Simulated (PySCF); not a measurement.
# SiS: what the fields show

```xyz
2

Si    0.0000    0.0000   -1.0320
S     0.0000    0.0000    0.9030
```

All numbers below come from PBE0/def2-TZVP, non-relativistic Hamiltonian with scalar-relativistic core potentials where named, at a bond length of 1.935 Å (PySCF 2.14.0).

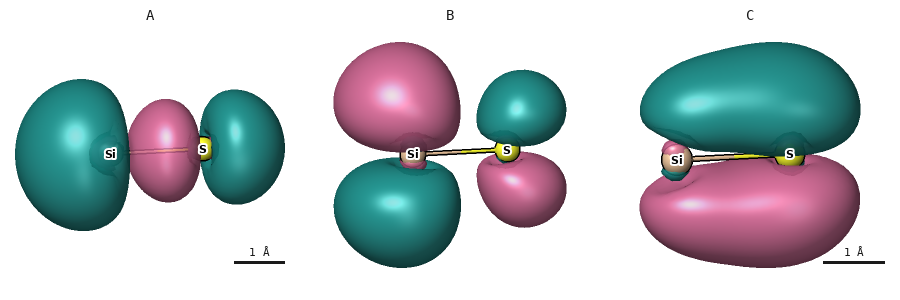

Figure 1. Three frontier orbitals, each drawn at the value that holds 80 % of its norm (teal and pink are the two phases), in no order; of a degenerate pair one member is drawn.

Name the orbitals and rank them from lowest to highest energy.

Orbital C: π, occupied, −8.23 eV; mainly on S (75 %).
Orbital A: σ, occupied, −8.04 eV; shared between the atoms (Si 60 %, S 40 %).
Orbital B: π, empty, −2.34 eV; mainly on Si (80 %).

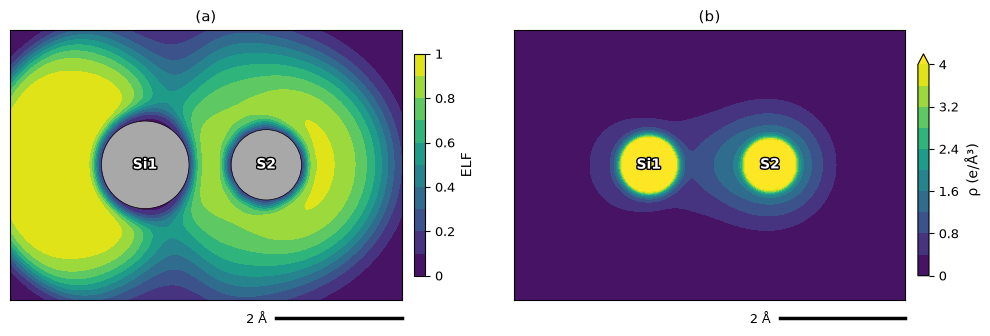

Figure 2. (a) ELF; (b) electron density on a plane that holds the molecular axis. Grey discs cover the atomic cores in the ELF map.

Interpret the plot.

- The plane passes through Si and S nuclei.
- Si–S (1.93 Å): ρ is about 1.1 e/Å³ halfway; the ELF peaks at about 0.85 between the atoms: localised, covalent bonding.
- The ELF also peaks beside Si1 and S2, away from the bonds: lone-pair regions.

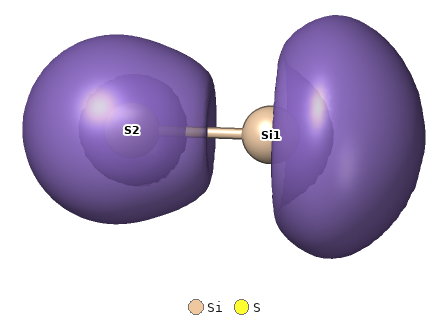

Figure 3. Isosurface of the electron localisation function at 0.75 (purple), seen from one side. Core shells and regions of very low density are left out.

Identify the bonds, lone pairs and shells in this picture.

The surface consists of one region on S in which the atom's valence shell and bonds are merged and one lobe on Si, pointing away from the bonds (lone pairs).
